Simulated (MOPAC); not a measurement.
# CH$_{5}$FO$_{2}$Si: geometry relaxation

CH$_{5}$FO$_{2}$Si, computed with PM6-DH2X, closed shell, dispersion DH2X, COSMO solvent ethanol (MOPAC 23.2.5).

The geometry comes from this level: GFN2-xTB.

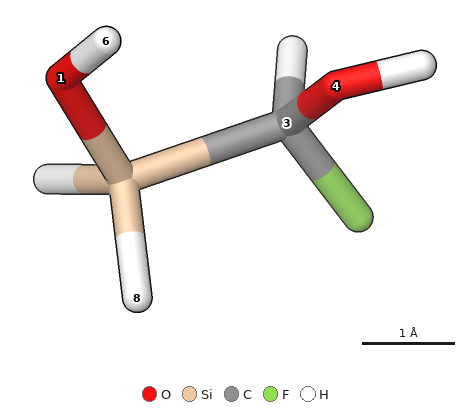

The input geometry (stick view, seen at a tilt; atoms are numbered from 1 in the order of the input). Bond lengths as drawn: C–F 1.39 Å, C–H 1.10 Å, C–O 1.39 Å, C–Si 1.93 Å, H–O 0.96 to 0.97 Å, H–Si 1.45 to 1.46 Å and O–Si 1.62 Å.

**The input (input.mop)**
```
EPS=24.9 RELSCF=10 ITRY=70 BFGS CYCLES=150 SHIFT=-5 GNORM=5 PM6-DH2X THREADS=1 AUX(PRECISION=6)
CH5FO2Si

O     0.000000  0    0.000000  0    0.000000  0   0   0   0
Si    1.617532  1    0.000000  0    0.000000  0   1   0   0
C     1.933641  1  107.196700  1    0.000000  0   2   1   0
O     1.385772  1  105.907720  1   46.139090  1   3   2   1
F     1.392111  1  108.852830  1 -119.860040  1   3   4   2
H     0.955884  1  120.888490  1  -42.226600  1   1   2   3
H     1.454701  1  104.622030  1 -159.264340  1   2   1   6
H     1.459327  1  115.749230  1  124.593480  1   2   7   1
H     1.102365  1  111.414700  1 -114.123670  1   3   4   5
H     0.966119  1  110.449700  1  -60.721120  1   4   3   9
```

Machine: 1 thread of Arm Neoverse V1, 24 GiB of memory available, shared host.

Command:
```bash
mopac input.mop
```

**Output**
```
MOPAC v23.2.5
PM6-DH2X CALCULATION RESULTS

 *  PM6-DH2X   - CORRECT DISPERSION, HALOGEN AND HYDROGEN BOND TERMS USING PM6-DH2X
 *  EPS=24.9   - USE COSMO IMPLICIT SOLVATION MODEL
 *  BFGS       - USE THE BFGS GEOMETRY OPTIMIZER
 *  THREADS=1  - MULTI-THREADING NOT USED
 *  CYCLES=    - DO A MAXIMUM OF 150 STEPS
 *  GNORM      - EXIT WHEN GRADIENT NORM DROPS BELOW 5.000
 *  RELSCF     - DEFAULT SCF CRITERION MULTIPLIED BY 10.0000
 *              (DEFAULT SCF CRITERION = 0.00010)
 *  SHIFT      - A DAMPING FACTOR OF   -5.00 DEFINED
 *  ITRY=      - DO A MAXIMUM OF    70 ITERATIONS FOR SCF
 *  AUX        - OUTPUT AUXILIARY INFORMATION
EPS=24.9 RELSCF=10 ITRY=70 BFGS CYCLES=150 SHIFT=-5 GNORM=5 PM6-DH2X THREADS=1 AUX(PRECISION=6)
 CH5FO2Si

  ATOM    CHEMICAL      BOND LENGTH      BOND ANGLE     TWIST ANGLE
 NUMBER    SYMBOL       (ANGSTROMS)      (DEGREES)       (DEGREES)
   (I)                     NA:I           NB:NA:I       NC:NB:NA:I       NA    NB    NC
     1       O          0.00000000       0.0000000       0.0000000        0     0     0
     2      Si          1.61753200  *    0.0000000       0.0000000        1     0     0
     3       C          1.93364100  *  107.1967000  *    0.0000000        2     1     0
     4       O          1.38577200  *  105.9077200  *   46.1390900  *     3     2     1
     5       F          1.39211100  *  108.8528300  * -119.8600400  *     3     4     2
     6       H          0.95588400  *  120.8884900  *  -42.2266000  *     1     2     3
     7       H          1.45470100  *  104.6220300  * -159.2643400  *     2     1     6
     8       H          1.45932700  *  115.7492300  *  124.5934800  *     2     7     1
     9       H          1.10236500  *  111.4147000  * -114.1236700  *     3     4     5
    10       H          0.96611900  *  110.4497000  *  -60.7211200  *     4     3     9

          CARTESIAN COORDINATES

    NO.       ATOM           X           Y           Z

     1         O          0.0000      0.0000      0.0000
     2        Si          1.6175      0.0000      0.0000
     3         C          2.1892      1.8472      0.0000
     4         O          1.4194      2.4831      0.9609
     5         F          3.5316      1.9630      0.3501
     6         H         -0.4907      0.6074      0.5513
     7         H          1.9848     -0.6399     -1.2537
     8         H          2.1796     -0.5993      1.2061
     9         H          2.1221      2.3600     -0.9735
    10         H          1.7237      3.3907      1.0909

           Empirical Formula: C H5 O2 Si F  =    10 atoms

      MOLECULAR POINT GROUP   :   C1

      RHF CALCULATION, NO. OF DOUBLY OCCUPIED LEVELS = 16

          Geometry optimization using BFGS
  SCF CRITERION =    0.1000E-02

          *********************************************
          *                                           *
          *                 WARNING                   *
          *                                           *
          *********************************************

          Dispersion parameters missing for Silicon

          *********************************************
          *                                           *
          *              END OF WARNING               *
          *                                           *
          *********************************************

 CYCLE:     1 TIME:   0.023 TIME LEFT:  2.00D  GRAD.:    15.703 HEAT: -179.0110
 CYCLE:     2 TIME:   0.023 TIME LEFT:  2.00D  GRAD.:    40.067 HEAT: -181.3109
 CYCLE:     3 TIME:   0.016 TIME LEFT:  2.00D  GRAD.:    29.394 HEAT: -183.2714
 CYCLE:     4 TIME:   0.016 TIME LEFT:  2.00D  GRAD.:    28.961 HEAT: -186.0733
 CYCLE:     5 TIME:   0.016 TIME LEFT:  2.00D  GRAD.:    12.930 HEAT: -186.9569
 CYCLE:     6 TIME:   0.008 TIME LEFT:  2.00D  GRAD.:     9.299 HEAT: -187.6829
 CYCLE:     7 TIME:   0.008 TIME LEFT:  2.00D  GRAD.:     5.989 HEAT: -187.7070
 TEST ON GRADIENT SATISFIED
PETERS TEST SATISFIED

 -------------------------------------------------------------------------------
 EPS=24.9 RELSCF=10 ITRY=70 BFGS CYCLES=150 SHIFT=-5 GNORM=5 PM6-DH2X THREADS=1 AUX(PRECISION=6)
 CH5FO2Si

     PETERS TEST WAS SATISFIED IN BFGS OPTIMIZATION
     SCF FIELD WAS ACHIEVED

                              PM6-DH2X CALCULATION

          FINAL HEAT OF FORMATION =       -187.75823 KCAL/MOL =    -785.58042 KJ/MOL
          VAN DER WAALS AREA      =        122.05 SQUARE ANGSTROMS

          DIELECTRIC ENERGY       =         -0.53005 EV
          COSMO AREA              =        122.05 SQUARE ANGSTROMS
          COSMO VOLUME            =        109.72 CUBIC ANGSTROMS

          GRADIENT NORM           =          3.26500          =       1.03248 PER ATOM
          IONIZATION POTENTIAL    =         10.742951 EV
          HOMO LUMO ENERGIES (EV) =        -10.743 -0.159
          NO. OF FILLED LEVELS    =         16
          MOLECULAR WEIGHT        =         96.1332         POINT GROUP:  C1

          MOLECULAR DIMENSIONS (Angstroms)

            Atom       Atom       Distance
            H     6    F     5     4.84659
            H    10    H     7     4.40257
            H     8    H     9     3.23868

          SCF CALCULATIONS        =         16

          WALL-CLOCK TIME         =      0.148 SECONDS
          COMPUTATION TIME        =      0.090 SECONDS

       FINAL  POINT  AND  DERIVATIVES

   PARAMETER     ATOM    TYPE            VALUE        GRADIENT
      1          2 Si    BOND            1.550162      0.234674  KCAL/ANGSTROM
      2          3  C    BOND            1.937112      1.314509  KCAL/ANGSTROM
      3          3  C    ANGLE         110.589490     -0.150649  KCAL/RADIAN
      4          4  O    BOND            1.417327      0.983115  KCAL/ANGSTROM
      5          4  O    ANGLE         116.839389     -0.507256  KCAL/RADIAN
      6          4  O    DIHEDRAL       52.960881      0.026153  KCAL/RADIAN
      7          5  F    BOND            1.386991     -0.911273  KCAL/ANGSTROM
      8          5  F    ANGLE         101.680742     -0.630444  KCAL/RADIAN
      9          5  F    DIHEDRAL     -117.942620      0.306408  KCAL/RADIAN
     10          6  H    BOND            0.927369      2.266647  KCAL/ANGSTROM
     11          6  H    ANGLE         177.536787     -0.305540  KCAL/RADIAN
     12          6  H    DIHEDRAL      -44.215788      0.235247  KCAL/RADIAN
     13          7  H    BOND            1.450961      0.025160  KCAL/ANGSTROM
     14          7  H    ANGLE         107.239322     -0.111563  KCAL/RADIAN
     15          7  H    DIHEDRAL     -157.521992     -0.258468  KCAL/RADIAN
     16          8  H    BOND            1.449290      0.099217  KCAL/ANGSTROM
     17          8  H    ANGLE         115.450025     -0.194258  KCAL/RADIAN
     18          8  H    DIHEDRAL      120.244040     -0.464779  KCAL/RADIAN
     19          9  H    BOND            1.122066     -0.253311  KCAL/ANGSTROM
     20          9  H    ANGLE         110.124020      0.021951  KCAL/RADIAN
     21          9  H    DIHEDRAL     -111.026761      0.470842  KCAL/RADIAN
     22         10  H    BOND            0.993630      0.425341  KCAL/ANGSTROM
     23         10  H    ANGLE         111.686851      0.188424  KCAL/RADIAN
     24         10  H    DIHEDRAL      -27.917520      0.419068  KCAL/RADIAN

  ATOM    CHEMICAL      BOND LENGTH      BOND ANGLE     TWIST ANGLE
 NUMBER    SYMBOL       (ANGSTROMS)      (DEGREES)       (DEGREES)
   (I)                     NA:I           NB:NA:I       NC:NB:NA:I       NA    NB    NC
     1       O          0.00000000       0.0000000       0.0000000        0     0     0
     2      Si          1.55016221  *    0.0000000       0.0000000        1     0     0
     3       C          1.93711163  *  110.5894905  *    0.0000000        2     1     0
     4       O          1.41732675  *  116.8393891  *   52.9608811  *     3     2     1
     5       F          1.38699092  *  101.6807419  * -117.9426202  *     3     4     2
     6       H          0.92736896  *  177.5367875  *  -44.2157875  *     1     2     3
     7       H          1.45096051  *  107.2393220  * -157.5219922  *     2     1     6
     8       H          1.44929040  *  115.4500250  *  120.2440404  *     2     7     1
     9       H          1.12206592  *  110.1240200  * -111.0267607  *     3     4     5
    10       H          0.99363036  *  111.6868506  *  -27.9175199  *     4     3     9

                             CARTESIAN COORDINATES

   1    O        0.000000000     0.000000000     0.000000000
   2   Si        1.550162208     0.000000000     0.000000000
   3    C        2.231386147     1.813376796     0.000000000
   4    O        1.743309876     2.680304751     1.009471447
   5    F        3.586460511     1.775542754     0.293403925
   6    H       -0.926512093     0.028565815     0.027794361
   7    H        1.980174069    -0.548275445    -1.272701943
   8    H        1.995123753    -0.725657530     1.172976143
   9    H        2.163552297     2.311897091    -1.002949660
  10    H        1.858791030     3.635325122     0.760671335

           Empirical Formula: C H5 O2 Si F  =    10 atoms

      MOLECULAR POINT GROUP   :   C1

                  EIGENVALUES
 -40.76657 -30.57602 -29.87962 -23.77885 -21.12958 -18.81407 -17.08971 -16.68381
 -15.61245 -15.20144 -14.76117 -14.50621 -13.38732 -11.72400 -11.29006 -10.74295
  -0.15903   0.36943   0.67357   1.67086   1.84472   1.95868   2.87981   3.20733
   3.75714   4.63355   4.74616   5.04865   5.56543   6.27846

              NET ATOMIC CHARGES AND DIPOLE CONTRIBUTIONS

  ATOM NO.   TYPE          CHARGE      No. of ELECS.   s-Pop       p-Pop       d-Pop
    1          O          -0.466769        6.4668     1.54744     4.91933
    2         Si           0.384539        3.6155     1.11778     1.47317     1.02452
    3          C           0.064018        3.9360     1.19024     2.74574
    4          O          -0.582822        6.5828     1.81178     4.77104
    5          F          -0.279528        7.2795     1.97155     5.30797
    6          H           0.393739        0.6063     0.60626
    7          H           0.015327        0.9847     0.98467
    8          H          -0.003047        1.0030     1.00305
    9          H           0.128635        0.8714     0.87137
   10          H           0.345908        0.6541     0.65409
 DIPOLE           X         Y         Z       TOTAL
 POINT-CHG.    -3.357    -1.837    -2.634     4.645
 HYBRID        -0.185     1.704     0.232     1.729
 SUM           -3.542    -0.133    -2.402     4.282

          ATOMIC ORBITAL ELECTRON POPULATIONS

     Atom    s        px        py        pz      x^2-y^2     xz        z^2       yz        xy
    1  O   1.54744   1.37861   1.76337   1.77735
    2 Si   1.11778   0.28930   0.48717   0.69669   0.17508   0.26333   0.17960   0.17214   0.23437
    3  C   1.19024   0.74451   1.08029   0.92095
    4  O   1.81178   1.85324   1.34744   1.57036
    5  F   1.97155   1.36800   1.98334   1.95663
    6  H   0.60626
    7  H   0.98467
    8  H   1.00305
    9  H   0.87137
   10  H   0.65409

 *                    *
 * JOB ENDED NORMALLY *
 *                    *

 TOTAL JOB TIME:             0.15 SECONDS

 == MOPAC DONE ==
```

**Trajectory as extended XYZ (Å, eV, eV/Å), 7 frames, from step=0 to step=6**
```
10
Properties=species:S:1:pos:R:3 step=0 energy=-7.76265
O     0.0000    0.0000    0.0000
Si    1.6539    0.0000    0.0000
C     2.2261    1.8656    0.0000
O     1.5014    2.6398    0.9398
F     3.5355    1.9607    0.4067
H    -0.5769    0.5697    0.5369
H     2.0702   -0.5859   -1.2633
H     2.1584   -0.6582    1.1926
H     2.1491    2.3309   -1.0176
H     1.7848    3.5916    0.9392
10
Properties=species:S:1:pos:R:3 step=1 energy=-7.86239
O     0.0000    0.0000    0.0000
Si    1.6636    0.0000    0.0000
C     2.3384    1.8217    0.0000
O     1.8509    2.8147    0.9127
F     3.6614    1.7897    0.3662
H    -0.7292    0.4280    0.4294
H     2.0597   -0.5104   -1.3108
H     2.1500   -0.7731    1.1327
H     2.3710    2.2606   -1.0396
H     2.1893    3.7360    0.6988
10
Properties=species:S:1:pos:R:3 step=2 energy=-7.94740
O     0.0000    0.0000    0.0000
Si    1.6403    0.0000    0.0000
C     2.3413    1.7986    0.0000
O     1.8778    2.7936    0.9152
F     3.6863    1.7507    0.3551
H    -0.7727    0.3714    0.3727
H     2.0333   -0.5112   -1.3092
H     2.1149   -0.7678    1.1389
H     2.2975    2.2300   -1.0439
H     2.0885    3.7199    0.6041
10
Properties=species:S:1:pos:R:3 step=3 energy=-8.06890
O     0.0000    0.0000    0.0000
Si    1.5434    0.0000    0.0000
C     2.2680    1.7559    0.0000
O     1.7726    2.6938    0.9245
F     3.6217    1.6867    0.3560
H    -0.8732    0.1511    0.1498
H     1.9304   -0.5284   -1.2941
H     1.9750   -0.7364    1.1686
H     2.2355    2.1954   -1.0397
H     1.6970    3.5833    0.5082
10
Properties=species:S:1:pos:R:3 step=4 energy=-8.10722
O     0.0000    0.0000    0.0000
Si    1.5510    0.0000    0.0000
C     2.2703    1.7788    0.0000
O     1.7761    2.7138    0.9380
F     3.6203    1.7220    0.3537
H    -0.8930    0.1344    0.1329
H     1.9399   -0.5323   -1.2930
H     1.9911   -0.7424    1.1638
H     2.2555    2.2319   -1.0332
H     1.7529    3.6246    0.5513
10
Properties=species:S:1:pos:R:3 step=5 energy=-8.13870
O     0.0000    0.0000    0.0000
Si    1.5451    0.0000    0.0000
C     2.2568    1.8074    0.0000
O     1.7684    2.7049    0.9849
F     3.5988    1.7568    0.3305
H    -0.9303    0.0345    0.0336
H     1.9733   -0.5460   -1.2739
H     1.9800   -0.7329    1.1721
H     2.2462    2.2961   -1.0096
H     1.8426    3.6519    0.6863
10
Properties=species:S:1:pos:R:3 step=6 energy=-8.13974
O     0.0000    0.0000    0.0000
Si    1.5487    0.0000    0.0000
C     2.2407    1.8122    0.0000
O     1.7483    2.6906    0.9997
F     3.5911    1.7682    0.3091
H    -0.9297    0.0324    0.0315
H     1.9740   -0.5501   -1.2733
H     1.9924   -0.7278    1.1722
H     2.1981    2.3056   -1.0065
H     1.8447    3.6433    0.7311
```

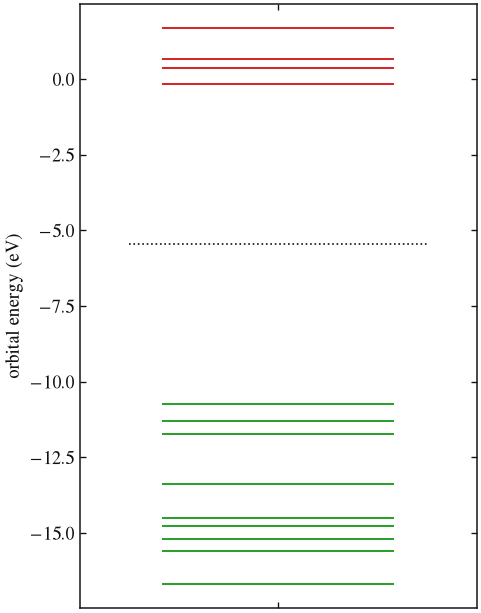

Orbital energies near the frontier; the dotted line parts filled from empty levels, and levels within 0.02 eV of each other stand side by side. Highest filled −10.74 eV, lowest empty −0.16 eV, 10.58 eV apart.

**Summary**

| quantity | value |
| --- | --- |
| outcome | converged |
| heat of formation | −187.76 kcal/mol |
| basis functions | 30 |
| HOMO | −10.74 eV |
| LUMO | −0.16 eV |
| dipole moment | 4.28 D |
| peak memory | 0.075 GiB |

**Remarks**

Settings chosen away from the usual ones: cycles; gnorm; itry; opt; relscf; shift. These settings are looser than, or depart from, a standard set-up, so the numbers are not reference values for this system. MOPAC's energies along a path are heats of formation.
